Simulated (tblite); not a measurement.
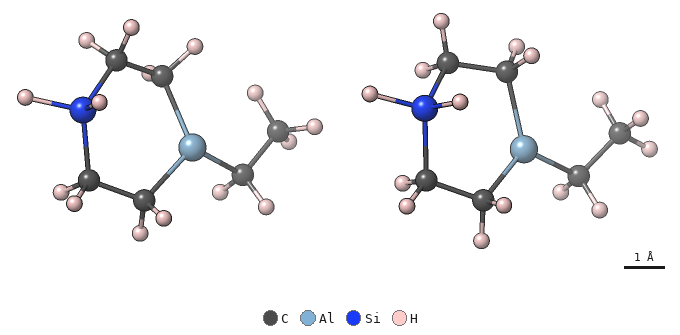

Two geometries of C6H15AlSi, drawn at one scale. One is the start of a relaxation, the other its converged end. Style: ball-and-stick. Shown at a tilt.

Method: GFN2-xTB geometry optimisation, gas phase in tblite. 

> Which one is relaxed?

The right one is the relaxed one. The atom that moves furthest after the best rigid fit is an H atom (1.05 Å). By element the largest moves are H 1.05 Å, Al 0.39 Å, C 0.31 Å, Si 0.19 Å. Near-neighbour distances that change, for instance: Al–Si 3.291 → 3.383 Å, C–Si 1.818 → 1.905 Å, C–C 1.485 → 1.543 Å, Al–C 1.969 → 2.008 Å. Among the angles between lasting bonds that change: C–Si–C 119.0° → 109.0°, C–Al–C 116.2° → 123.5°, Si–C–C 119.7° → 113.0°. Among other motions, torsion angles change about C–C by about 65°, C–Si by about 45°, C–C by about 30°. Over 157 geometry steps the energy falls by 23.4 kcal/mol.

Timing: the GFN2-xTB geometry optimisation behind this (23 atoms in its input) took 6.2 s of wall time on one thread of Intel Xeon at 2.5 GHz, with a peak memory of 0.18 GiB. The host was shared, so the time is rough.
